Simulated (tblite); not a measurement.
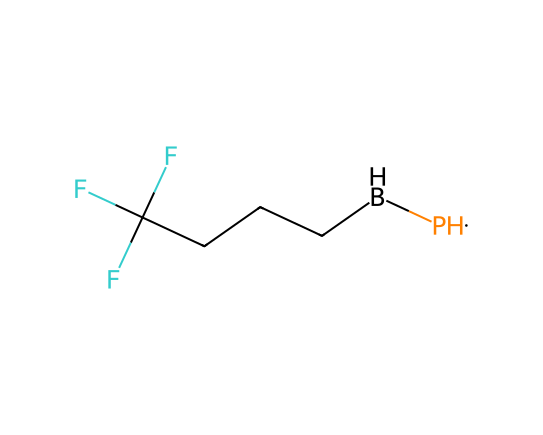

The picture comes from a calculation with tblite.

A structural formula. The species is neutral and a spin doublet.

Write the SMILES.

FC(F)(F)CCCB[PH]

What is the molecular formula?

C4H8BF3P.

The GFN2-xTB harmonic vibrations run behind this (17 atoms in its input) took 0.63 s on one thread of Arm Neoverse V1, with a peak memory of 0.18 GiB. The host was shared with other jobs.
